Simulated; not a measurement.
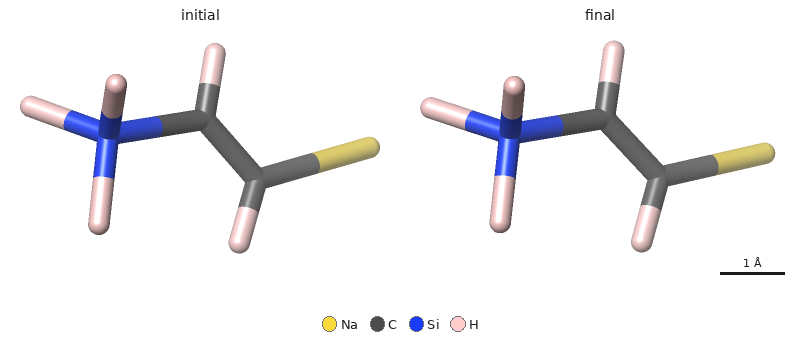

The structure of C2H5NaSi before (left) and after (right) a relaxation, at one scale.

The picture is a stick view, seen at a tilt.

The run was meant to prepare an end point of a later path (torsion) calculation, from a guessed geometry; whether the relaxed structure still is that end point isn't judged here.

Level of theory: RKS r2SCAN-D4/STO-3G.

Input file:
```yaml
crystal:
  periodic: [false, false, false]
  atoms:
    - { symbol: Na, position_ang: [-1.99103, 2.81141, 1.05272] }
    - { symbol: C, position_ang: [-0.75725, 1.2911, -0.10577] }
    - { symbol: C, position_ang: [-0.26281, 0.21197, 0.5031] }
    - { symbol: Si, position_ang: [0.77494, -1.1428, -0.30008] }
    - { symbol: H, position_ang: [-0.49366, 1.32862, -1.17102] }
    - { symbol: H, position_ang: [-0.45598, 0.05925, 1.56687] }
    - { symbol: H, position_ang: [2.08873, -1.25154, 0.3529] }
    - { symbol: H, position_ang: [0.11446, -2.45156, -0.17589] }
    - { symbol: H, position_ang: [0.9826, -0.85645, -1.72284] }
basis:
  gaussian: { orbitals: STO-3G }
hamiltonian:
  xc: r2scan
  dispersion: d4
relax:
  f_tol: 0.015
  max_steps: 40
```

Launched with:
```bash
dft run input.yaml --threads 1 --pin off --max-ram 2048MiB --backend cpu --events-out ev --progress --plain --runs-dir out
```

What changed between the two?

Answer. After 6 accepted moves (7 points after the start) the energy has fallen by 0.237 eV. The largest force component goes from 2 to 0.0032 eV/Å. The line search rejected the trial step at point 3 of the run, counted from 0. Na1 moves most after the best rigid fit: 0.14 Å. By element the largest moves are Na 0.14 Å, C 0.06 Å, H 0.05 Å, Si 0.03 Å. Among the contacts that change: Na1–C2 2.275 → 2.101 Å, C3–Si4 1.886 → 1.864 Å, C2–H5 1.098 → 1.120 Å, Si4–H7 1.471 → 1.452 Å. Among the angles between lasting bonds that change: Na1–C2–C3 120.6° → 125.2°, Na1–C2–H5 127.0° → 123.9°, C3–Si4–H7 110.8° → 113.2°.

Limits of the set-up: STO-3G is a minimal basis, so the numbers are rough.

The r2SCAN-D4/STO-3G relaxation behind this (9 atoms in its input) took 40 s of wall time on one thread of Arm Neoverse N1, with a peak memory of 0.14 GiB. The host was shared with other jobs. The program was a development build.
